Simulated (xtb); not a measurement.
Run report: C3H4F2Si, geometry relaxation (part 3 of 3)

C3H4F2Si; GFN2-xTB (xtb 6.7.1). 

Geometry of the input (Å):
```
C  2.5069  -0.1545  -0.5682
C  1.3416  0.0019  -0.6505
Si -0.3577  0.1496  -0.5298
C  -1.2309  -0.1308  1.0273
F  -1.0568  -0.6328  -1.7700
F  -0.6763  1.5936  -1.1791
H  3.6401  -0.3310  -0.5574
H  -2.3876  0.0484  1.0819
H  -1.1253  -1.1070  1.3119
H  -0.8535  0.5270  1.7723
```

**Output, continued**
```
         #    Occupation            Energy/Eh            Energy/eV
      -------------------------------------------------------------
         1        2.0000           -0.8860220             -24.1099
       ...           ...                  ...                  ...
        11        2.0000           -0.5016859             -13.6516
        12        2.0000           -0.4870180             -13.2524
        13        2.0000           -0.4830408             -13.1442
        14        2.0000           -0.4770394             -12.9809
        15        2.0000           -0.4449266             -12.1071
        16        2.0000           -0.4434836             -12.0678
        17        2.0000           -0.4317779             -11.7493 (HOMO)
        18                         -0.2253016              -6.1308 (LUMO)
        19                         -0.2237368              -6.0882
        20                         -0.1288879              -3.5072
        21                         -0.1132231              -3.0810
        22                         -0.0717549              -1.9525
       ...                                ...                  ...
        33                          1.3464426              36.6386
      -------------------------------------------------------------
                  HL-Gap            0.2064763 Eh            5.6185 eV
             Fermi-level           -0.3285397 Eh           -8.9400 eV

 SCC (total)                   0 d,  0 h,  0 min,  0.010 sec
 SCC setup                      ...        0 min,  0.000 sec (  1.283%)
 Dispersion                     ...        0 min,  0.000 sec (  0.619%)
 classical contributions        ...        0 min,  0.000 sec (  0.210%)
 integral evaluation            ...        0 min,  0.002 sec ( 20.780%)
 iterations                     ...        0 min,  0.003 sec ( 28.102%)
 molecular gradient             ...        0 min,  0.005 sec ( 46.300%)
 printout                       ...        0 min,  0.000 sec (  2.356%)

         :::::::::::::::::::::::::::::::::::::::::::::::::::::
         ::                     SUMMARY                     ::
         :::::::::::::::::::::::::::::::::::::::::::::::::::::
         :: total energy             -19.694743464862 Eh    ::
         :: gradient norm              0.000563826083 Eh/a0 ::
         :: HOMO-LUMO gap              5.618507075873 eV    ::
         ::.................................................::
         :: SCC energy               -19.935256472324 Eh    ::
         :: -> isotropic ES            0.043095141143 Eh    ::
         :: -> anisotropic ES         -0.001156137041 Eh    ::
         :: -> anisotropic XC          0.009307839897 Eh    ::
         :: -> dispersion             -0.005735496904 Eh    ::
         :: repulsion energy           0.240513007463 Eh    ::
         :: add. restraining           0.000000000000 Eh    ::
         :: total charge               0.000000000000 e     ::
         :::::::::::::::::::::::::::::::::::::::::::::::::::::

           -------------------------------------------------
          |                Property Printout                |
           -------------------------------------------------

    * Orbital Energies and Occupations

         #    Occupation            Energy/Eh            Energy/eV
      -------------------------------------------------------------
         1        2.0000           -0.8860220             -24.1099
       ...           ...                  ...                  ...
         5        2.0000           -0.5804493             -15.7948
         6        2.0000           -0.5375150             -14.6265
         7        2.0000           -0.5292982             -14.4029
         8        2.0000           -0.5210124             -14.1775
         9        2.0000           -0.5194931             -14.1361
        10        2.0000           -0.5091523             -13.8547
        11        2.0000           -0.5016859             -13.6516
        12        2.0000           -0.4870180             -13.2524
        13        2.0000           -0.4830408             -13.1442
        14        2.0000           -0.4770394             -12.9809
        15        2.0000           -0.4449266             -12.1071
        16        2.0000           -0.4434836             -12.0678
        17        2.0000           -0.4317779             -11.7493 (HOMO)
        18                         -0.2253016              -6.1308 (LUMO)
        19                         -0.2237368              -6.0882
        20                         -0.1288879              -3.5072
        21                         -0.1132231              -3.0810
        22                         -0.0717549              -1.9525
        23                          0.0466190               1.2686
        24                          0.0505633               1.3759
        25                          0.0994010               2.7048
        26                          0.1808161               4.9203
        27                          0.2197113               5.9786
        28                          0.2221882               6.0460
       ...                                ...                  ...
        33                          1.3464426              36.6386
      -------------------------------------------------------------
                  HL-Gap            0.2064763 Eh            5.6185 eV
             Fermi-level           -0.3285397 Eh           -8.9400 eV

     #   Z          covCN         q      C6AA      α(0)
     1   6 C        1.910    -0.063    32.802     9.250
     2   6 C        1.862    -0.099    33.878     9.402
     3  14 Si       3.170     0.644   140.381    25.126
     4   6 C        3.652    -0.198    24.758     7.146
     5   9 F        0.705    -0.259    11.870     4.068
     6   9 F        0.705    -0.259    11.870     4.068
     7   1 H        0.928     0.093     1.852     2.128
     8   1 H        0.925     0.054     2.271     2.357
     9   1 H        0.925     0.043     2.410     2.428
    10   1 H        0.925     0.043     2.411     2.428

 Mol. C6AA /au·bohr⁶  :       1644.516201
 Mol. C8AA /au·bohr⁸  :      54889.765279
 Mol. α(0) /au        :         68.399692

Wiberg/Mayer (AO) data.
largest (>0.10) Wiberg bond orders for each atom

 ---------------------------------------------------------------------------
     #   Z sym  total        # sym  WBO       # sym  WBO       # sym  WBO
 ---------------------------------------------------------------------------
     1   6 C    3.971 --     2 C    2.927     7 H    0.965
     2   6 C    3.964 --     1 C    2.927     3 Si   0.916
     3  14 Si   4.079 --     6 F    1.081     5 F    1.081     2 C    0.916
                             4 C    0.902
     4   6 C    3.987 --     9 H    0.988    10 H    0.988     8 H    0.979
                             3 Si   0.902
     5   9 F    1.201 --     3 Si   1.081
     6   9 F    1.201 --     3 Si   1.081
     7   1 H    0.991 --     1 C    0.965
     8   1 H    0.997 --     4 C    0.979
     9   1 H    0.998 --     4 C    0.988
    10   1 H    0.998 --     4 C    0.988
 ---------------------------------------------------------------------------

Topologies differ in total number of bonds
Writing topology from bond orders to xtbtopo.mol

molecular dipole:
                 x           y           z       tot (Debye)
 q only:        0.517      -0.257       0.731
   full:        0.498      -0.319       0.977       2.905
molecular quadrupole (traceless):
                xx          xy          yy          xz          yz          zz
 q only:        4.157       0.021      -1.763      -2.970       0.567      -2.394
  q+dip:        9.472      -0.814      -4.592      -3.886       0.562      -4.880
   full:        6.697      -0.203      -3.155      -4.048       0.631      -3.542

           -------------------------------------------------
          |                Geometry Summary                 |
           -------------------------------------------------

      molecular mass/u    :      106.1462757
   center of mass at/Å    :       -0.1354331       0.1829881      -0.6629296
  moments of inertia/u·Å² :        0.1367018E+03   0.2419673E+03   0.2588333E+03
rotational constants/cm⁻¹ :        0.1233168E+00   0.6966904E-01   0.6512930E-01

 * 7 selected distances

     #   Z          #   Z                                           value/Å
     1   6 C        2   6 C                                       1.2014254
     3  14 Si       4   6 C                                       1.8817788 (max)
     3  14 Si       5   9 F                                       1.6033746
     3  14 Si       6   9 F                                       1.6034457
     4   6 C        8   1 H                                       1.0878682
     4   6 C        9   1 H                                       1.0862067
     4   6 C       10   1 H                                       1.0862040 (min)

 * 4 distinct bonds (by element types)

   Z      Z             #   av. dist./Å        max./Å        min./Å
   1 H    6 C           3     1.0867596     1.0878682     1.0862040
   6 C    6 C           1     1.2014254     1.2014254     1.2014254
   6 C   14 Si          1     1.8817788     1.8817788     1.8817788
   9 F   14 Si          2     1.6034101     1.6034457     1.6033746

optimized geometry written to: xtbopt.xyz

           -------------------------------------------------
          | TOTAL ENERGY              -19.694743464862 Eh   |
          | GRADIENT NORM               0.000563826083 Eh/α |
          | HOMO-LUMO GAP               5.618507075873 eV   |
           -------------------------------------------------

------------------------------------------------------------------------
------------------------------------------------------------------------
 total:
 *  cpu-time:     0 d,  0 h,  0 min,  0.255 sec
 * ratio c/w:     0.677 speedup
 SCF:
 *  cpu-time:     0 d,  0 h,  0 min,  0.018 sec
 * ratio c/w:     0.759 speedup
 ANC optimizer:
 *  cpu-time:     0 d,  0 h,  0 min,  0.215 sec
 * ratio c/w:     0.659 speedup
```

**File xtbopt.xyz**
```
10
 energy: -19.694743464862 gnorm: 0.000563826083 xtb: 6.7.1
C            2.59429171287151       -0.19247171626318       -0.58457227424693
C            1.40411757108756       -0.03007399913987       -0.60770787842293
Si          -0.42317925118144        0.20594759246566       -0.60673752918827
C           -1.26332387425145       -0.11680541909280        1.04585991799617
F           -1.06292275495508       -0.70042099342115       -1.76433578838887
F           -0.76079030055585        1.67964612413748       -1.14084342304380
H            3.63710939576937       -0.33056429276518       -0.57472814148928
H           -2.33468605252823        0.05876485669911        0.97646878859633
H           -1.11770848401022       -1.14274914366590        1.37155988808370
H           -0.87252796224618        0.53305699104582        1.82354644010388
```

**Standard error**
```
normal termination of xtb
```

**Trajectory as extended XYZ (Å, eV, eV/Å), 13 frames, from step=0 to step=12**
```
10
Properties=species:S:1:pos:R:3 step=0 energy=-535.03471
C     2.5069   -0.1545   -0.5682
C     1.3416    0.0019   -0.6505
Si   -0.3577    0.1496   -0.5298
C    -1.2309   -0.1308    1.0273
F    -1.0568   -0.6328   -1.7700
F    -0.6763    1.5936   -1.1791
H     3.6401   -0.3310   -0.5574
H    -2.3876    0.0484    1.0819
H    -1.1253   -1.1070    1.3119
H    -0.8535    0.5270    1.7723
10
Properties=species:S:1:pos:R:3 step=1 energy=-535.80186
C     2.5722   -0.1908   -0.5574
C     1.3843   -0.0092   -0.6519
Si   -0.4050    0.1777   -0.5671
C    -1.2543   -0.1274    1.0508
F    -1.0844   -0.6463   -1.7848
F    -0.7085    1.6365   -1.1873
H     3.6371   -0.3186   -0.5610
H    -2.3568    0.0576    1.0379
H    -1.1296   -1.1453    1.3504
H    -0.8546    0.5302    1.8088
10
Properties=species:S:1:pos:R:3 step=2 energy=-535.89386
C     2.5859   -0.1601   -0.5604
C     1.3964   -0.0252   -0.6643
Si   -0.4244    0.1903   -0.5974
C    -1.2539   -0.1256    1.0561
F    -1.0998   -0.6700   -1.7847
F    -0.7310    1.6572   -1.1888
H     3.6122   -0.3311   -0.5255
H    -2.3219    0.0595    1.0082
H    -1.1172   -1.1556    1.3702
H    -0.8459    0.5249    1.8252
10
Properties=species:S:1:pos:R:3 step=3 energy=-535.89741
C     2.5781   -0.2470   -0.5361
C     1.4006   -0.0294   -0.6358
Si   -0.4315    0.2077   -0.6078
C    -1.2576   -0.1210    1.0540
F    -1.0978   -0.6664   -1.7837
F    -0.7372    1.6838   -1.1712
H     3.6305   -0.2940   -0.5709
H    -2.3202    0.0668    0.9869
H    -1.1168   -1.1546    1.3696
H    -0.8478    0.5184    1.8335
10
Properties=species:S:1:pos:R:3 step=4 energy=-535.91399
C     2.5867   -0.1877   -0.5533
C     1.3999   -0.0286   -0.6524
Si   -0.4320    0.2026   -0.6133
C    -1.2522   -0.1219    1.0522
F    -1.1031   -0.6833   -1.7758
F    -0.7532    1.6762   -1.1701
H     3.6295   -0.3249   -0.5354
H    -2.3208    0.0641    0.9853
H    -1.1091   -1.1528    1.3724
H    -0.8454    0.5207    1.8290
10
Properties=species:S:1:pos:R:3 step=5 energy=-535.91683
C     2.5882   -0.1857   -0.5550
C     1.4006   -0.0252   -0.6487
Si   -0.4306    0.2036   -0.6160
C    -1.2517   -0.1206    1.0477
F    -1.0985   -0.6904   -1.7714
F    -0.7609    1.6769   -1.1637
H     3.6305   -0.3297   -0.5356
H    -2.3218    0.0616    0.9888
H    -1.1074   -1.1495    1.3685
H    -0.8480    0.5233    1.8238
10
Properties=species:S:1:pos:R:3 step=6 energy=-535.91935
C     2.5884   -0.1889   -0.5581
C     1.4010   -0.0212   -0.6381
Si   -0.4284    0.2067   -0.6196
C    -1.2505   -0.1180    1.0413
F    -1.0882   -0.7028   -1.7624
F    -0.7740    1.6801   -1.1488
H     3.6301   -0.3341   -0.5407
H    -2.3234    0.0591    0.9853
H    -1.1037   -1.1447    1.3626
H    -0.8509    0.5281    1.8170
10
Properties=species:S:1:pos:R:3 step=7 energy=-535.91974
C     2.5877   -0.1900   -0.5604
C     1.4001   -0.0220   -0.6349
Si   -0.4281    0.2075   -0.6195
C    -1.2508   -0.1176    1.0409
F    -1.0843   -0.7046   -1.7615
F    -0.7752    1.6810   -1.1460
H     3.6297   -0.3341   -0.5425
H    -2.3230    0.0590    0.9838
H    -1.1036   -1.1443    1.3621
H    -0.8520    0.5293    1.8165
10
Properties=species:S:1:pos:R:3 step=8 energy=-535.92033
C     2.5867   -0.1921   -0.5666
C     1.3985   -0.0236   -0.6274
Si   -0.4274    0.2087   -0.6175
C    -1.2528   -0.1172    1.0416
F    -1.0752   -0.7063   -1.7620
F    -0.7747    1.6819   -1.1427
H     3.6291   -0.3334   -0.5486
H    -2.3238    0.0589    0.9810
H    -1.1048   -1.1441    1.3632
H    -0.8554    0.5314    1.8174
10
Properties=species:S:1:pos:R:3 step=9 energy=-535.92079
C     2.5875   -0.1935   -0.5754
C     1.3983   -0.0260   -0.6180
Si   -0.4262    0.2090   -0.6135
C    -1.2568   -0.1168    1.0438
F    -1.0649   -0.7057   -1.7644
F    -0.7708    1.6818   -1.1416
H     3.6302   -0.3325   -0.5581
H    -2.3273    0.0586    0.9793
H    -1.1083   -1.1437    1.3664
H    -0.8613    0.5330    1.8199
10
Properties=species:S:1:pos:R:3 step=10 energy=-535.92104
C     2.5894   -0.1932   -0.5788
C     1.4000   -0.0272   -0.6145
Si   -0.4255    0.2082   -0.6112
C    -1.2590   -0.1168    1.0449
F    -1.0629   -0.7039   -1.7655
F    -0.7678    1.6811   -1.1421
H     3.6321   -0.3320   -0.5632
H    -2.3300    0.0585    0.9792
H    -1.1111   -1.1434    1.3684
H    -0.8648    0.5330    1.8213
10
Properties=species:S:1:pos:R:3 step=11 energy=-535.92121
C     2.5951   -0.1925   -0.5866
C     1.4045   -0.0300   -0.6057
Si   -0.4232    0.2057   -0.6058
C    -1.2645   -0.1167    1.0466
F    -1.0604   -0.6998   -1.7659
F    -0.7603    1.6792   -1.1417
H     3.6378   -0.3308   -0.5767
H    -2.3363    0.0585    0.9774
H    -1.1185   -1.1424    1.3727
H    -0.8738    0.5331    1.8242
10
Properties=species:S:1:pos:R:3 step=12 energy=-535.92127
C     2.5943   -0.1925   -0.5846
C     1.4041   -0.0301   -0.6077
Si   -0.4232    0.2059   -0.6067
C    -1.2633   -0.1168    1.0459
F    -1.0629   -0.7004   -1.7643
F    -0.7608    1.6797   -1.1408
H     3.6371   -0.3306   -0.5747
H    -2.3347    0.0588    0.9765
H    -1.1177   -1.1427    1.3716
H    -0.8725    0.5331    1.8236
```

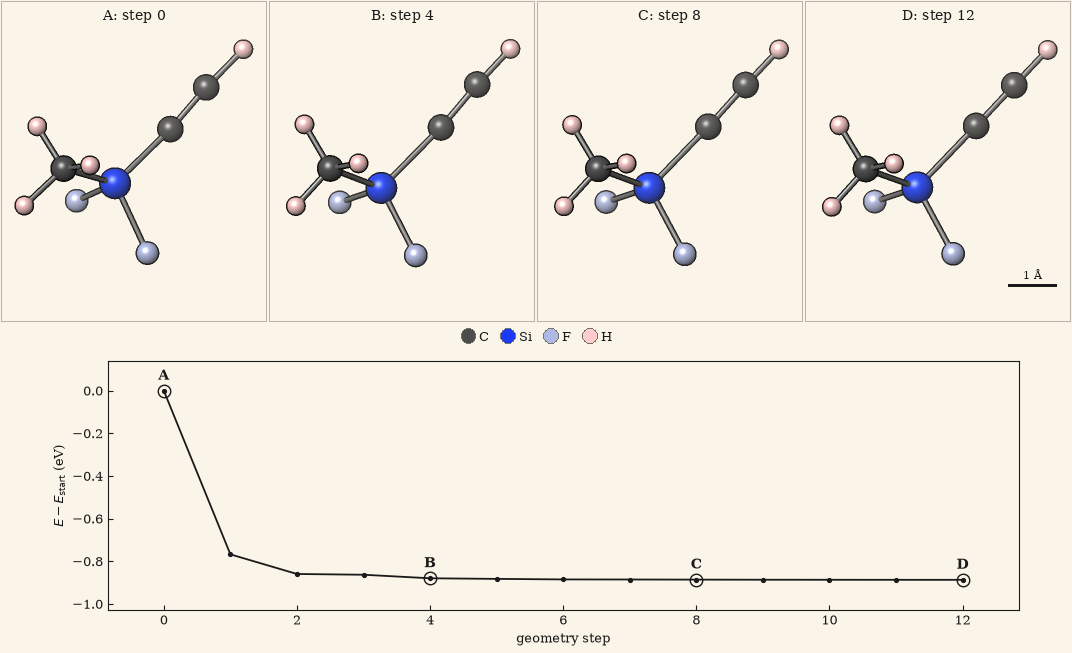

Frames of the relaxation (ball-and-stick view, seen at a tilt) above the curves, on which the letters mark them (steps are counted from 0).

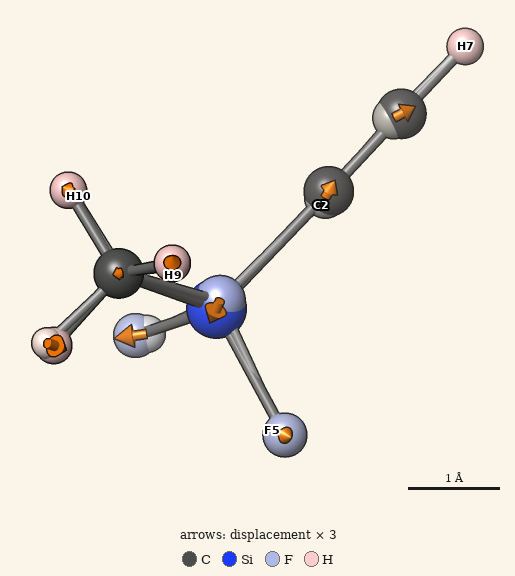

Start (faint) and end (solid) with the displacements as orange arrows, magnified 3 times (ball-and-stick view, seen at a tilt). The two geometries are laid on each other by the best rigid fit. The atom that moves furthest after the best rigid fit is F6 (0.13 Å). By element the largest moves are F 0.13 Å, H 0.12 Å, Si 0.12 Å, C 0.10 Å. Among the contacts that change: C2–Si3 1.710 → 1.842 Å, C1–H7 1.147 → 1.052 Å, C4–H8 1.172 → 1.088 Å, Si3–C4 1.807 → 1.882 Å. Among the angles that change: F5–Si3–F6 92.2° → 101.2°, Si3–C4–H8 119.6° → 110.9°, C1–C2–Si3 171.5° → 178.8°. The energy falls by 0.887 eV in 12 geometry steps. (Atoms are counted from 1 in the order of the input.)

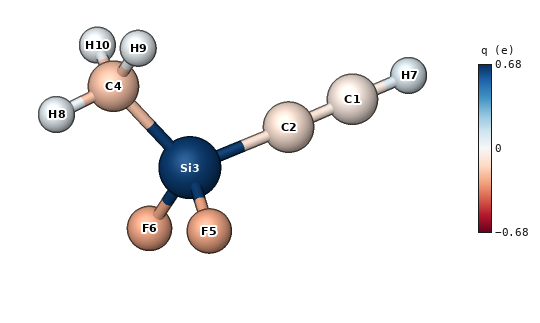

Mulliken charges, as the colour of each atom (ball-and-stick view, seen at a tilt; atoms are numbered from 1 in the order of the input). By element: C −0.20 to −0.06, Si +0.64, F −0.26 and H +0.04 to +0.09 e.

**Results in brief**

| quantity | value |
| --- | --- |
| outcome | converged |
| electrons treated | 34 |
| total energy | −19.694743 hartree |
| dispersion energy | −0.005735 hartree |
| basis functions | 34 |
| HOMO | −11.75 eV |
| LUMO | −6.13 eV |
| dipole moment | 2.90 D |
| hardware | 1 thread of Intel Xeon @ 2.50GHz (Skylake/Cascade Lake), 189 GiB of memory available, shared host |
| peak memory | 0.071 GiB |

**Notes**

Settings noted for this run: method = gfn2-xtb; task = optimise; opt_level = normal; x = {}; partner = base.
